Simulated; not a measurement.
**BC5: one candidate of a structure search**

The task: take a trial cell of BC5 to zero force and stress.

Computed with an electronic-structure code (DFT PBE, scalar-relativistic, plane waves, PAW, unless a step's input says otherwise).

1 further run of the same task is left out (it didn't finish).

## (1) Starting point

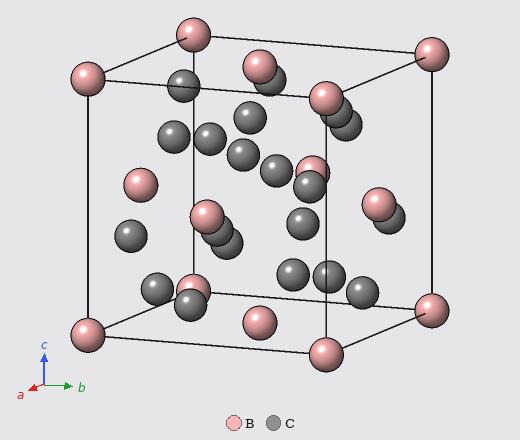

Start, viewed slightly off an axis; boron pink, carbon grey. Atoms on the faces are drawn again on the opposite ones. The cell drawn here is the conventional one.

Coordinates:

```xyz
6
Lattice="0.0000 3.2629 3.2629 3.2629 0.0000 3.2629 3.2629 3.2629 0.0000" Properties=species:S:1:pos:R:3 pbc="T T T"
B     0.0000    0.0000    0.0000
C     4.0786    4.0786    2.4472
C     4.0786    2.4472    4.0786
C     2.4472    4.0786    4.0786
C     2.4472    2.4472    2.4472
C     4.8943    4.8943    4.8943
```

A structure generator made this guess: species swapped into a database cell of DyCu5 (F-43m, No. 216), with B on the Dy sites and C on the Cu sites. Its size is a rough estimate.

## (2) Probe: one point on a coarse mesh

Contents of input.yaml:

```yaml
crystal:
  lattice:
    - [0.0, 3.26287565, 3.26287565]
    - [3.26287565, 0.0, 3.26287565]
    - [3.26287565, 3.26287565, 0.0]
  atoms:
    - { symbol: B, position: [0.0, 0.0, 0.0] }
    - { symbol: C, position: [0.375, 0.375, 0.875] }
    - { symbol: C, position: [0.375, 0.875, 0.375] }
    - { symbol: C, position: [0.875, 0.375, 0.375] }
    - { symbol: C, position: [0.375, 0.375, 0.375] }
    - { symbol: C, position: [0.75, 0.75, 0.75] }
basis:
  ecutwfc: 420
kpoints:
  mp_grid: { grid: [4, 4, 4] }
hamiltonian:
  xc: pbe
scf:
  occupations: { method: gaussian, width: 0.1 }
  lower_state_search: "off"
output:
  forces: true
  stress: true
  eigenvalues: true
```

Started as:

```console
$ dft run input.yaml --threads 1 --pin off --max-ram 2560MiB --backend cpu --events-out ev --progress --plain --runs-dir out
```

Standard output, cut to the lines that bear on the results:

```text
[...]
SCF converged after 6 iterations
Free energy (F): -1382.020953 eV
[...]
E sigma→0 (E₀):  -1382.011608 eV
Entropy (-TS):   -0.018690 eV (-3.115 meV/atom)
Fermi energy:    4.664675 eV
[...]
--- Forces (eV/Å), atoms counted from 1 ---
  atom   1  B     -0.00000000    -0.00000000    -0.00000000
  atom   2  C      0.08922475     0.08922475    -0.08922475
  atom   3  C      0.08922475    -0.08922475     0.08922475
  atom   4  C     -0.08922475     0.08922475     0.08922475
  atom   5  C     -0.08922475    -0.08922475    -0.08922475
  atom   6  C      0.00000000    -0.00000000    -0.00000000
[...]
--- Stress (GPa, compression-positive) ---
      -26.980069       0.000000      -0.000000
       -0.000000     -26.980069       0.000000
       -0.000000       0.000000     -26.980069
  P = ⅓ Tr σ = -26.9801 GPa (-269.801 kbar)
--- Band table (eV; the first three rows and the last of 8) ---
  k-point 0: bands = ["-9.4876", "-3.3541", "-2.3451", "-2.3451", "-2.3451", "-1.3784", "0.5760", "0.5760", "0.5760", "1.6745", "3.0541", "3.0541", "4.0301", "4.0301", "4.0301", "8.2398", "8.2398", "8.2398"]
[...]
```

Run time: 0.86 s. Hardware: 1 thread of Arm Neoverse V2, shared host; peak memory 0.28 GiB.

Read-out: pressure -27.0 GPa, largest force 0.15 eV/Å, gap on this mesh none (metal). A guess like this is first relaxed loosely on the coarse mesh.

## (3) Spin check on a coarse mesh

Contents of input.yaml:

```yaml
crystal:
  lattice:
    - [0.0, 3.26287565, 3.26287565]
    - [3.26287565, 0.0, 3.26287565]
    - [3.26287565, 3.26287565, 0.0]
  atoms:
    - { symbol: B, position: [0.0, 0.0, 0.0] }
    - { symbol: C, position: [0.375, 0.375, 0.875], spin: 1.0 }
    - { symbol: C, position: [0.375, 0.875, 0.375], spin: 1.0 }
    - { symbol: C, position: [0.875, 0.375, 0.375], spin: 1.0 }
    - { symbol: C, position: [0.375, 0.375, 0.375], spin: 1.0 }
    - { symbol: C, position: [0.75, 0.75, 0.75], spin: 1.0 }
basis:
  ecutwfc: 420
kpoints:
  mp_grid: { grid: [4, 4, 4] }
hamiltonian:
  xc: pbe
scf:
  occupations: { method: gaussian, width: 0.1 }
  lower_state_search: "off"
output:
  forces: true
  stress: true
  eigenvalues: true
  populations: true
magnetization:
  spin_polarized: true
```

Started as:

```console
$ dft run input.yaml --threads 1 --pin off --max-ram 2560MiB --backend cpu --events-out ev --progress --plain --runs-dir out
```

Standard output, cut to the lines that bear on the results:

```text
[...]
SCF converged after 21 iterations
Magnetization: 0.0000 μB (11.5000 up, 11.5000 down)
Absolute magnetization: 0.0000 μB (∫|ρ↑−ρ↓|, with the PAW one-centre terms)
Spin contamination: 0.0000 ħ² per cell (⟨S²⟩ above its minimum at these occupations)
[...]
--- Löwdin populations: 6 sites ---
  site symbol       q [e]    m [muB]
     0      B      2.8667     0.0000
     1      C      4.0212     0.0000
     2      C      4.0212     0.0000
     3      C      4.0212     0.0000
     4      C      4.0212     0.0000
     5      C      3.9785     0.0000
  spilling = 0.003051 (of n_electrons = 23.000000)
```

Run time: 4.6 s. Hardware: 1 thread of Arm Neoverse V2, shared host; peak memory 0.29 GiB.

Per atom:

```
atom  Löwdin electrons
  B1              2.87
  C2              4.02
  C3              4.02
  C4              4.02
  C5              4.02
  C6              3.98
```

The same cell is solved with trial moments on C. The largest site moment that stays is 0.00 μB and the cell's total 0.00 μB. The workflow keeps spin only above 0.25 μB on a site, so the next run goes without spin.

(Part 1 of 4 ends here.)
